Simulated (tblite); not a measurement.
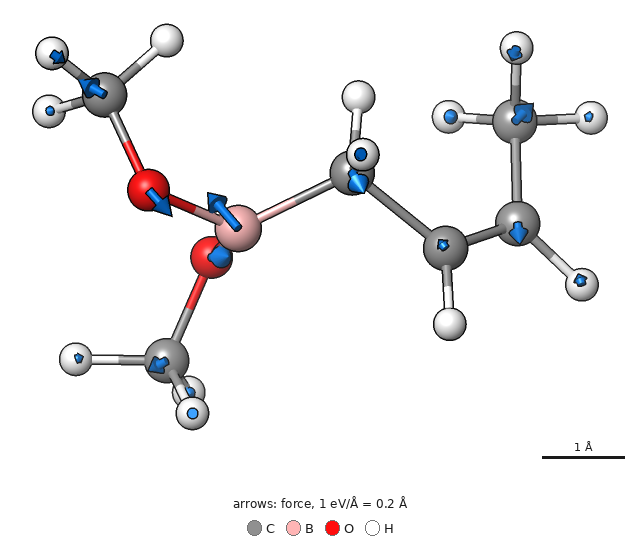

Starting geometry of C6H13BO2 with the computed forces as blue arrows. A ball-and-stick model, seen at a tilt.

Theory: tblite, GFN2-xTB geometry optimisation, gas phase. 

### Is this structure relaxed? If not, where do the atoms go?

It isn't relaxed: the largest force vector, on the B atom, is 3.54 eV/Å. The final displacements have little in common with the starting forces (cosine between the two patterns 0.21). The largest move after the best rigid fit is that of an H atom, 1.19 Å. Largest moves by element: H 1.19 Å, O 1.14 Å, B 0.33 Å, C 0.27 Å. Near-neighbour distances that change, for instance: B–O 1.471 → 1.345 Å, B–O 1.458 → 1.367 Å, C–C 1.466 → 1.499 Å, C–H 1.123 → 1.091 Å. Among the angles between lasting bonds that change: B–O–C 111.8° → 124.0°, B–O–C 113.0° → 123.8°, C–B–O 116.5° → 123.0°. Among other motions, groups turn about C–O by about 105°, C–O by about 95°, C–C by about 25°. The energy falls by 1.908 eV in 144 geometry steps.

Timing: the GFN2-xTB geometry optimisation behind this (22 atoms in its input) took 3.5 s on one thread of AMD EPYC, with a peak memory of 0.18 GiB. The host was shared with other jobs, which can slow a run.
